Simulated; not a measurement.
## Molecular dynamics of BN2H6F (part 1 of 3)

- system: BN2H6F
- method: RKS r2SCANh-D4/def2-SVP

It belongs to a series of runs on one base structure; here: dynamics from the highest image of the converged band. Figures and captions count atoms from 1; the log counts them from 0 in places.

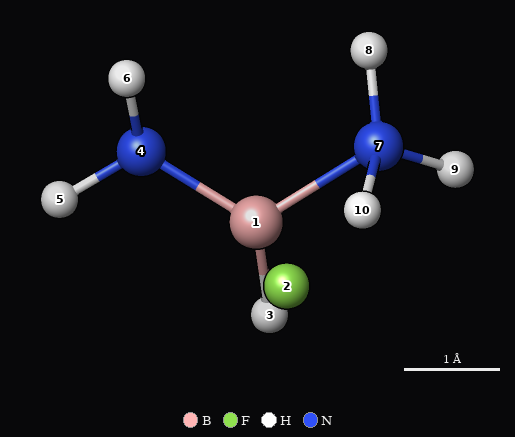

*The starting structure (ball-and-stick view, seen at a tilt; atoms are numbered from 1 in the order of the input).*

Bond lengths as drawn: B–H 1.20 Å, B–N 1.42 to 1.55 Å and H–N 1.01 to 1.24 Å.

## Input file
```yaml
crystal:
  periodic: [false, false, false]
  atoms:
    - { symbol: B, position_ang: [-0.110915, 0.430421, -0.057712] }
    - { symbol: F, position_ang: [-0.311455, -0.227529, 1.66064] }
    - { symbol: H, position_ang: [1.002303, 0.070304, -0.341896] }
    - { symbol: "N", position_ang: [-1.20917, 0.077483, -0.887553] }
    - { symbol: H, position_ang: [-1.181213, -0.818527, -1.354884] }
    - { symbol: H, position_ang: [-2.154482, 0.307805, -0.606811] }
    - { symbol: "N", position_ang: [-0.212834, 1.783378, 0.684488] }
    - { symbol: H, position_ang: [-1.012853, 2.363819, 0.448222] }
    - { symbol: H, position_ang: [0.633587, 2.343152, 0.689259] }
    - { symbol: H, position_ang: [-0.325668, 0.952291, 1.604247] }
basis:
  gaussian: { orbitals: def2-SVP }
hamiltonian:
  xc: r2scanh
  dispersion: d4
md:
  timestep: 0.5
  n_steps: 200
  ensemble: nve
  temperature: 100.0
  initial_velocities: maxwell_boltzmann
  seed: 8150
```

Command:
```bash
dft run input.yaml --threads 2 --pin off --max-ram 3072MiB --backend cpu --events-out ev --progress --plain --runs-dir out
```

## The program's output
```
Engine: dft, aarch64-unknown-linux-gnu
Functional definition: r2SCANh
  parameter a = 0.1
  parameter k0 = 0.174
  parameter k1 = 0.065
  parameter a1 = 4.9479
  exchange = (1 - a)*r2scan_x(k0 = k0, k1 = k1, a1 = a1) + a*exact_x
  correlation = r2scan_c
955 factors; integrals over basis functions are off by at most 3.3e-4 eV
mean field evaluation 1: about -6455.8407 eV, gradient 6.6e1 eV
mean field evaluation 2: about -6450.3744 eV, gradient 8.1e1 eV
mean field evaluation 4: about -6464.0756 eV, gradient 3.7e0 eV
mean field evaluation 8: about -6464.1181 eV, gradient 5.8e-2 eV
mean field -6464.11812904 eV, -237.5519597056 hartree, gradient 5.0e-5 eV, S^2 0.000000; 0 other end points of the search recorded, 0 dependent functions left out
the calculation of the forces begins
reference -6464.11813703 eV, -237.5519599993 hartree; 17, 17 occupied and 69, 69 virtual orbitals, 955 factors
md step     0: t =     0.00 fs  T =   100.0 K  F+E_penalty+E_count = -6464.15167350 eV  E_kin = 0.103408 eV  conserved = -6464.04826550 eV  (24 SCF iters)
these checks for a lower state are left out or cut short: starts, cluster_reference, orbital_swaps, neighbouring_geometries, increment
955 factors; integrals over basis functions are off by at most 3.5e-4 eV
mean field evaluation 16: about -6464.0952 eV, gradient 1.2e-3 eV
mean field -6464.11488502 eV, -237.5518404901 hartree, gradient 2.4e-5 eV, S^2 0.000000; 0 other end points of the search recorded, 0 dependent functions left out
the calculation of the forces begins
reference -6464.11489302 eV, -237.5518407840 hartree; 17, 17 occupied and 69, 69 virtual orbitals, 955 factors
md step     1: t =     0.50 fs  T =    97.0 K  F+E_penalty+E_count = -6464.14842627 eV  E_kin = 0.100257 eV  conserved = -6464.04816963 eV  (29 SCF iters)
[... from here on the SCF iterations and repeated set-up lines of each step are left out, up to the last step ...]
md step     2: t =     1.00 fs  T =    89.0 K  F+E_penalty+E_count = -6464.14000964 eV  E_kin = 0.092041 eV  conserved = -6464.04796900 eV  (29 SCF iters)
md step     3: t =     1.50 fs  T =    79.1 K  F+E_penalty+E_count = -6464.12949316 eV  E_kin = 0.081745 eV  conserved = -6464.04774859 eV  (29 SCF iters)
md step     4: t =     2.00 fs  T =    70.3 K  F+E_penalty+E_count = -6464.12029970 eV  E_kin = 0.072712 eV  conserved = -6464.04758780 eV  (27 SCF iters)
md step     5: t =     2.50 fs  T =    65.2 K  F+E_penalty+E_count = -6464.11494733 eV  E_kin = 0.067410 eV  conserved = -6464.04753694 eV  (29 SCF iters)
md step     6: t =     3.00 fs  T =    64.4 K  F+E_penalty+E_count = -6464.11424132 eV  E_kin = 0.066635 eV  conserved = -6464.04760662 eV  (29 SCF iters)
md step     7: t =     3.50 fs  T =    67.0 K  F+E_penalty+E_count = -6464.11710175 eV  E_kin = 0.069335 eV  conserved = -6464.04776675 eV  (28 SCF iters)
md step     8: t =     4.00 fs  T =    70.7 K  F+E_penalty+E_count = -6464.12104645 eV  E_kin = 0.073093 eV  conserved = -6464.04795382 eV  (29 SCF iters)
md step     9: t =     4.50 fs  T =    72.6 K  F+E_penalty+E_count = -6464.12320184 eV  E_kin = 0.075113 eV  conserved = -6464.04808863 eV  (29 SCF iters)
md step    10: t =     5.00 fs  T =    71.0 K  F+E_penalty+E_count = -6464.12154236 eV  E_kin = 0.073436 eV  conserved = -6464.04810648 eV  (29 SCF iters)
md step    11: t =     5.50 fs  T =    65.6 K  F+E_penalty+E_count = -6464.11587418 eV  E_kin = 0.067881 eV  conserved = -6464.04799298 eV  (28 SCF iters)
md step    12: t =     6.00 fs  T =    58.2 K  F+E_penalty+E_count = -6464.10801714 eV  E_kin = 0.060212 eV  conserved = -6464.04780494 eV  (29 SCF iters)
md step    13: t =     6.50 fs  T =    51.5 K  F+E_penalty+E_count = -6464.10090367 eV  E_kin = 0.053255 eV  conserved = -6464.04764881 eV  (29 SCF iters)
md step    14: t =     7.00 fs  T =    47.7 K  F+E_penalty+E_count = -6464.09694998 eV  E_kin = 0.049333 eV  conserved = -6464.04761679 eV  (23 SCF iters)
md step    15: t =     7.50 fs  T =    47.3 K  F+E_penalty+E_count = -6464.09666564 eV  E_kin = 0.048943 eV  conserved = -6464.04772263 eV  (23 SCF iters)
md step    16: t =     8.00 fs  T =    48.9 K  F+E_penalty+E_count = -6464.09844482 eV  E_kin = 0.050552 eV  conserved = -6464.04789268 eV  (28 SCF iters)
md step    17: t =     8.50 fs  T =    49.9 K  F+E_penalty+E_count = -6464.09967038 eV  E_kin = 0.051650 eV  conserved = -6464.04802018 eV  (25 SCF iters)
md step    18: t =     9.00 fs  T =    48.6 K  F+E_penalty+E_count = -6464.09833387 eV  E_kin = 0.050299 eV  conserved = -6464.04803533 eV  (29 SCF iters)
md step    19: t =     9.50 fs  T =    44.7 K  F+E_penalty+E_count = -6464.09412779 eV  E_kin = 0.046190 eV  conserved = -6464.04793813 eV  (29 SCF iters)
md step    20: t =    10.00 fs  T =    39.4 K  F+E_penalty+E_count = -6464.08848756 eV  E_kin = 0.040704 eV  conserved = -6464.04778400 eV  (29 SCF iters)
md step    21: t =    10.50 fs  T =    34.9 K  F+E_penalty+E_count = -6464.08376618 eV  E_kin = 0.036120 eV  conserved = -6464.04764579 eV  (22 SCF iters)
md step    22: t =    11.00 fs  T =    33.4 K  F+E_penalty+E_count = -6464.08210304 eV  E_kin = 0.034522 eV  conserved = -6464.04758090 eV  (23 SCF iters)
md step    23: t =    11.50 fs  T =    35.7 K  F+E_penalty+E_count = -6464.08451048 eV  E_kin = 0.036897 eV  conserved = -6464.04761382 eV  (23 SCF iters)
md step    24: t =    12.00 fs  T =    41.3 K  F+E_penalty+E_count = -6464.09046838 eV  E_kin = 0.042735 eV  conserved = -6464.04773372 eV  (23 SCF iters)
md step    25: t =    12.50 fs  T =    48.5 K  F+E_penalty+E_count = -6464.09808856 eV  E_kin = 0.050189 eV  conserved = -6464.04789951 eV  (29 SCF iters)
md step    26: t =    13.00 fs  T =    54.9 K  F+E_penalty+E_count = -6464.10477490 eV  E_kin = 0.056726 eV  conserved = -6464.04804913 eV  (29 SCF iters)
md step    27: t =    13.50 fs  T =    58.1 K  F+E_penalty+E_count = -6464.10821680 eV  E_kin = 0.060101 eV  conserved = -6464.04811561 eV  (29 SCF iters)
md step    28: t =    14.00 fs  T =    57.4 K  F+E_penalty+E_count = -6464.10743997 eV  E_kin = 0.059387 eV  conserved = -6464.04805269 eV  (29 SCF iters)
md step    29: t =    14.50 fs  T =    53.8 K  F+E_penalty+E_count = -6464.10349699 eV  E_kin = 0.055630 eV  conserved = -6464.04786703 eV  (29 SCF iters)
md step    30: t =    15.00 fs  T =    50.0 K  F+E_penalty+E_count = -6464.09932926 eV  E_kin = 0.051698 eV  conserved = -6464.04763131 eV  (29 SCF iters)
md step    31: t =    15.50 fs  T =    49.5 K  F+E_penalty+E_count = -6464.09861165 eV  E_kin = 0.051151 eV  conserved = -6464.04746076 eV  (29 SCF iters)
md step    32: t =    16.00 fs  T =    54.7 K  F+E_penalty+E_count = -6464.10398631 eV  E_kin = 0.056538 eV  conserved = -6464.04744833 eV  (29 SCF iters)
md step    33: t =    16.50 fs  T =    65.8 K  F+E_penalty+E_count = -6464.11565918 eV  E_kin = 0.068055 eV  conserved = -6464.04760390 eV  (29 SCF iters)
md step    34: t =    17.00 fs  T =    80.7 K  F+E_penalty+E_count = -6464.13125562 eV  E_kin = 0.083408 eV  conserved = -6464.04784783 eV  (28 SCF iters)
md step    35: t =    17.50 fs  T =    95.7 K  F+E_penalty+E_count = -6464.14702707 eV  E_kin = 0.098962 eV  conserved = -6464.04806526 eV  (28 SCF iters)
md step    36: t =    18.00 fs  T =   107.8 K  F+E_penalty+E_count = -6464.15961363 eV  E_kin = 0.111440 eV  conserved = -6464.04817331 eV  (25 SCF iters)
md step    37: t =    18.50 fs  T =   115.3 K  F+E_penalty+E_count = -6464.16734512 eV  E_kin = 0.119189 eV  conserved = -6464.04815564 eV  (28 SCF iters)
md step    38: t =    19.00 fs  T =   118.5 K  F+E_penalty+E_count = -6464.17054091 eV  E_kin = 0.122490 eV  conserved = -6464.04805132 eV  (28 SCF iters)
md step    39: t =    19.50 fs  T =   119.0 K  F+E_penalty+E_count = -6464.17093667 eV  E_kin = 0.123015 eV  conserved = -6464.04792151 eV  (28 SCF iters)
md step    40: t =    20.00 fs  T =   118.9 K  F+E_penalty+E_count = -6464.17073219 eV  E_kin = 0.122914 eV  conserved = -6464.04781854 eV  (29 SCF iters)
md step    41: t =    20.50 fs  T =   119.9 K  F+E_penalty+E_count = -6464.17174498 eV  E_kin = 0.123975 eV  conserved = -6464.04777018 eV  (29 SCF iters)
md step    42: t =    21.00 fs  T =   123.0 K  F+E_penalty+E_count = -6464.17493566 eV  E_kin = 0.127158 eV  conserved = -6464.04777783 eV  (28 SCF iters)
md step    43: t =    21.50 fs  T =   128.2 K  F+E_penalty+E_count = -6464.18034598 eV  E_kin = 0.132521 eV  conserved = -6464.04782536 eV  (28 SCF iters)
md step    44: t =    22.00 fs  T =   134.9 K  F+E_penalty+E_count = -6464.18734541 eV  E_kin = 0.139459 eV  conserved = -6464.04788667 eV  (28 SCF iters)
md step    45: t =    22.50 fs  T =   142.3 K  F+E_penalty+E_count = -6464.19505270 eV  E_kin = 0.147119 eV  conserved = -6464.04793388 eV  (29 SCF iters)
md step    46: t =    23.00 fs  T =   149.7 K  F+E_penalty+E_count = -6464.20279266 eV  E_kin = 0.154847 eV  conserved = -6464.04794588 eV  (29 SCF iters)
md step    47: t =    23.50 fs  T =   157.2 K  F+E_penalty+E_count = -6464.21042755 eV  E_kin = 0.162506 eV  conserved = -6464.04792134 eV  (29 SCF iters)
md step    48: t =    24.00 fs  T =   164.9 K  F+E_penalty+E_count = -6464.21836011 eV  E_kin = 0.170472 eV  conserved = -6464.04788834 eV  (28 SCF iters)
md step    49: t =    24.50 fs  T =   173.3 K  F+E_penalty+E_count = -6464.22708507 eV  E_kin = 0.179192 eV  conserved = -6464.04789352 eV  (29 SCF iters)
md step    50: t =    25.00 fs  T =   182.3 K  F+E_penalty+E_count = -6464.23648028 eV  E_kin = 0.188514 eV  conserved = -6464.04796654 eV  (29 SCF iters)
md step    51: t =    25.50 fs  T =   190.8 K  F+E_penalty+E_count = -6464.24537834 eV  E_kin = 0.197293 eV  conserved = -6464.04808583 eV  (29 SCF iters)
md step    52: t =    26.00 fs  T =   197.0 K  F+E_penalty+E_count = -6464.25191396 eV  E_kin = 0.203732 eV  conserved = -6464.04818212 eV  (29 SCF iters)
md step    53: t =    26.50 fs  T =   199.6 K  F+E_penalty+E_count = -6464.25458120 eV  E_kin = 0.206398 eV  conserved = -6464.04818281 eV  (28 SCF iters)
md step    54: t =    27.00 fs  T =   198.5 K  F+E_penalty+E_count = -6464.25334062 eV  E_kin = 0.205280 eV  conserved = -6464.04806069 eV  (25 SCF iters)
md step    55: t =    27.50 fs  T =   195.5 K  F+E_penalty+E_count = -6464.25004687 eV  E_kin = 0.202196 eV  conserved = -6464.04785057 eV  (29 SCF iters)
md step    56: t =    28.00 fs  T =   193.7 K  F+E_penalty+E_count = -6464.24792798 eV  E_kin = 0.200298 eV  conserved = -6464.04763006 eV  (29 SCF iters)
md step    57: t =    28.50 fs  T =   196.2 K  F+E_penalty+E_count = -6464.25039304 eV  E_kin = 0.202909 eV  conserved = -6464.04748384 eV  (29 SCF iters)
md step    58: t =    29.00 fs  T =   205.2 K  F+E_penalty+E_count = -6464.25971265 eV  E_kin = 0.212240 eV  conserved = -6464.04747242 eV  (29 SCF iters)
md step    59: t =    29.50 fs  T =   220.9 K  F+E_penalty+E_count = -6464.27606800 eV  E_kin = 0.228453 eV  conserved = -6464.04761458 eV  (28 SCF iters)
md step    60: t =    30.00 fs  T =   241.2 K  F+E_penalty+E_count = -6464.29726837 eV  E_kin = 0.249389 eV  conserved = -6464.04787960 eV  (28 SCF iters)
md step    61: t =    30.50 fs  T =   262.1 K  F+E_penalty+E_count = -6464.31926039 eV  E_kin = 0.271072 eV  conserved = -6464.04818829 eV  (27 SCF iters)
md step    62: t =    31.00 fs  T =   279.5 K  F+E_penalty+E_count = -6464.33740463 eV  E_kin = 0.288980 eV  conserved = -6464.04842437 eV  (28 SCF iters)
md step    63: t =    31.50 fs  T =   289.9 K  F+E_penalty+E_count = -6464.34829379 eV  E_kin = 0.299823 eV  conserved = -6464.04847044 eV  (28 SCF iters)
md step    64: t =    32.00 fs  T =   293.3 K  F+E_penalty+E_count = -6464.35151915 eV  E_kin = 0.303249 eV  conserved = -6464.04827030 eV  (29 SCF iters)
md step    65: t =    32.50 fs  T =   292.6 K  F+E_penalty+E_count = -6464.35042303 eV  E_kin = 0.302531 eV  conserved = -6464.04789230 eV  (29 SCF iters)
md step    66: t =    33.00 fs  T =   293.4 K  F+E_penalty+E_count = -6464.35096114 eV  E_kin = 0.303435 eV  conserved = -6464.04752589 eV  (30 SCF iters)
md step    67: t =    33.50 fs  T =   301.2 K  F+E_penalty+E_count = -6464.35880438 eV  E_kin = 0.311428 eV  conserved = -6464.04737643 eV  (29 SCF iters)
md step    68: t =    34.00 fs  T =   317.9 K  F+E_penalty+E_count = -6464.37626243 eV  E_kin = 0.328739 eV  conserved = -6464.04752360 eV  (30 SCF iters)
md step    69: t =    34.50 fs  T =   341.6 K  F+E_penalty+E_count = -6464.40109152 eV  E_kin = 0.353222 eV  conserved = -6464.04786947 eV  (30 SCF iters)
md step    70: t =    35.00 fs  T =   367.2 K  F+E_penalty+E_count = -6464.42794155 eV  E_kin = 0.379720 eV  conserved = -6464.04822137 eV  (29 SCF iters)
md step    71: t =    35.50 fs  T =   389.6 K  F+E_penalty+E_count = -6464.45126387 eV  E_kin = 0.402843 eV  conserved = -6464.04842095 eV  (27 SCF iters)
md step    72: t =    36.00 fs  T =   405.5 K  F+E_penalty+E_count = -6464.46777952 eV  E_kin = 0.419365 eV  conserved = -6464.04841492 eV  (26 SCF iters)
md step    73: t =    36.50 fs  T =   415.0 K  F+E_penalty+E_count = -6464.47739194 eV  E_kin = 0.429146 eV  conserved = -6464.04824602 eV  (27 SCF iters)
md step    74: t =    37.00 fs  T =   420.3 K  F+E_penalty+E_count = -6464.48260241 eV  E_kin = 0.434598 eV  conserved = -6464.04800476 eV  (28 SCF iters)
md step    75: t =    37.50 fs  T =   424.9 K  F+E_penalty+E_count = -6464.48712625 eV  E_kin = 0.439343 eV  conserved = -6464.04778333 eV  (28 SCF iters)
md step    76: t =    38.00 fs  T =   432.1 K  F+E_penalty+E_count = -6464.49443020 eV  E_kin = 0.446782 eV  conserved = -6464.04764853 eV  (29 SCF iters)
md step    77: t =    38.50 fs  T =   443.9 K  F+E_penalty+E_count = -6464.50664047 eV  E_kin = 0.459007 eV  conserved = -6464.04763350 eV  (29 SCF iters)
md step    78: t =    39.00 fs  T =   460.6 K  F+E_penalty+E_count = -6464.52398947 eV  E_kin = 0.476251 eV  conserved = -6464.04773814 eV  (29 SCF iters)
md step    79: t =    39.50 fs  T =   480.5 K  F+E_penalty+E_count = -6464.54481292 eV  E_kin = 0.496881 eV  conserved = -6464.04793154 eV  (28 SCF iters)
md step    80: t =    40.00 fs  T =   500.8 K  F+E_penalty+E_count = -6464.56606285 eV  E_kin = 0.517909 eV  conserved = -6464.04815375 eV  (28 SCF iters)
md step    81: t =    40.50 fs  T =   518.3 K  F+E_penalty+E_count = -6464.58428393 eV  E_kin = 0.535961 eV  conserved = -6464.04832334 eV  (29 SCF iters)
md step    82: t =    41.00 fs  T =   530.5 K  F+E_penalty+E_count = -6464.59690139 eV  E_kin = 0.548542 eV  conserved = -6464.04835985 eV  (28 SCF iters, 3 dispersion substeps)
md step    83: t =    41.50 fs  T =   536.9 K  F+E_penalty+E_count = -6464.60344747 eV  E_kin = 0.555225 eV  conserved = -6464.04822272 eV  (29 SCF iters, 3 dispersion substeps)
md step    84: t =    42.00 fs  T =   539.8 K  F+E_penalty+E_count = -6464.60611716 eV  E_kin = 0.558163 eV  conserved = -6464.04795387 eV  (29 SCF iters, 3 dispersion substeps)
md step    85: t =    42.50 fs  T =   542.9 K  F+E_penalty+E_count = -6464.60905006 eV  E_kin = 0.561364 eV  conserved = -6464.04768579 eV  (28 SCF iters, 3 dispersion substeps)
md step    86: t =    43.00 fs  T =   550.0 K  F+E_penalty+E_count = -6464.61628720 eV  E_kin = 0.568707 eV  conserved = -6464.04758048 eV  (28 SCF iters, 3 dispersion substeps)
md step    87: t =    43.50 fs  T =   562.5 K  F+E_penalty+E_count = -6464.62935850 eV  E_kin = 0.581641 eV  conserved = -6464.04771797 eV  (28 SCF iters, 3 dispersion substeps)
md step    88: t =    44.00 fs  T =   578.4 K  F+E_penalty+E_count = -6464.64613015 eV  E_kin = 0.598105 eV  conserved = -6464.04802542 eV  (28 SCF iters, 3 dispersion substeps)
md step    89: t =    44.50 fs  T =   593.4 K  F+E_penalty+E_count = -6464.66191258 eV  E_kin = 0.613589 eV  conserved = -6464.04832322 eV  (27 SCF iters, 3 dispersion substeps)
md step    90: t =    45.00 fs  T =   603.1 K  F+E_penalty+E_count = -6464.67214222 eV  E_kin = 0.623690 eV  conserved = -6464.04845208 eV  (27 SCF iters, 3 dispersion substeps)
md step    91: t =    45.50 fs  T =   605.8 K  F+E_penalty+E_count = -6464.67479303 eV  E_kin = 0.626427 eV  conserved = -6464.04836599 eV  (25 SCF iters, 3 dispersion substeps)
md step    92: t =    46.00 fs  T =   602.5 K  F+E_penalty+E_count = -6464.67113226 eV  E_kin = 0.623002 eV  conserved = -6464.04813011 eV  (27 SCF iters, 3 dispersion substeps)
md step    93: t =    46.50 fs  T =   596.6 K  F+E_penalty+E_count = -6464.66479126 eV  E_kin = 0.616934 eV  conserved = -6464.04785724 eV  (28 SCF iters, 3 dispersion substeps)
```

Run time: a run of the r2SCANh-D4/def2-SVP dynamics calculation behind this (10 atoms in its input) took 8 min on 2 threads of Arm Neoverse V1, with a peak memory of 0.18 GiB. The host was shared, and the program was a development build.
